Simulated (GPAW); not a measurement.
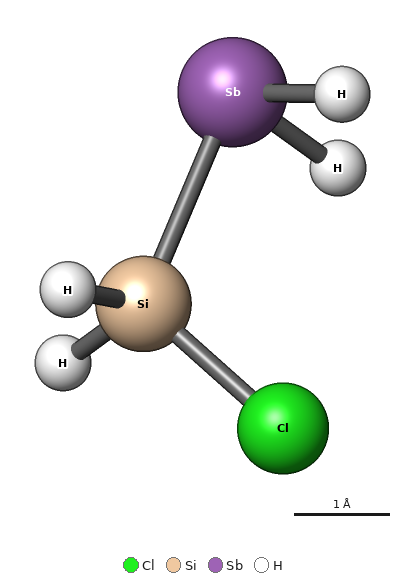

*The structure (ball-and-stick view, seen at an oblique angle). Sticks mark near contacts.*

Bond lengths as drawn: Cl–Si 2.01 Å, H–Sb 1.69 Å, H–Si 1.46 Å and Sb–Si 2.55 Å.

# SiSbH₄Cl: property calculation

- system: SiSbH₄Cl
- method: BLYP (no datasets)/dzp, RKS, scalar-relativistic datasets (GPAW 26.7.0)

The geometry comes from this level: GFN2-xTB.

Input file (molecule_sp.py)
```python
import numpy as np
from ase.io.zmatrix import parse_zmatrix
from ase.units import Debye
from gpaw import GPAW

# Set up the molecule
zmat = """
Cl
Si 1 r2
Sb 2 r3 1 a3
H 2 r4 1 a4 3 d4
H 2 r5 4 a5 1 d5
H 3 r6 2 a6 5 d6
H 3 r7 6 a7 2 d7
"""
values = dict(r2=2.013201, r3=2.54579, a3=111.47319, r4=1.459251, a4=106.93925, d4=122.29591, r5=1.459207, a5=107.8279, d5=-114.71175, r6=1.688902, a6=90.64535, d6=74.96336, r7=1.688536, a7=88.62694, d7=-90.65984)
atoms = parse_zmatrix(zmat, defs=values)
atoms.center(vacuum=4.5)

# DFT calculator
calculator = GPAW(mode="lcao", basis="dzp", h=0.18, xc="BLYP", maxiter=55, txt="-")
atoms.calc = calculator

energy = atoms.get_potential_energy()
print(f"Energy                  {energy:.5f} eV")
forces = atoms.get_forces()
print("Forces (eV/Ang)")
for symbol, f in zip(atoms.symbols, forces):
    print(f'{symbol:2} {f[0]:9.4f} {f[1]:9.4f} {f[2]:9.4f}')
dipole = atoms.get_dipole_moment() / Debye
print(f"Dipole                  {np.linalg.norm(dipole):.3f} D")
homo, lumo = calculator.get_homo_lumo()
print(f"HOMO                    {homo:.3f} eV")
print(f"LUMO = {lumo:.3f} eV")
print(f"Gap = {lumo - homo:.3f} eV")
```

Command:
```bash
python3 molecule_sp.py
```

Output
```
__  _  _
 | _ |_)|_||  |
 |__||  | ||/\| - 26.7.0

units:  Angstrom and eV
cores:  1
OpenMP: False

Versions:
  Python: 3.12.14
  ASE:    3.29.0
  Numpy:  2.5.5
  Scipy:  1.18.1
  Libxc:  7.0.0

Input parameters:
  mode=LCAO(),
  basis={'default': 'dzp'},
  h=0.18,
  maxiter=55,
  xc=XC(name='BLYP')
FileNotFoundError: Could not find required PAW dataset file "Cl.BLYP".

You need to set the GPAW_SETUP_PATH environment variable to point to
the directories where PAW dataset and basis files are stored.  See
```

What the run reported

```csv
quantity,value
outcome,refused by the program
hardware,"1 thread of AMD EPYC (Zen 3), 189 GiB of memory available, shared host"
```

Some settings of this run were drawn to be unusual or wrong (xc set to BLYP (no datasets) (from PBE)). The program refused the input.

The GPAW run behind this (7 atoms in its input) lasted 3 s of wall time on one thread of AMD EPYC (Zen 3). The machine was shared, so the time is rough.
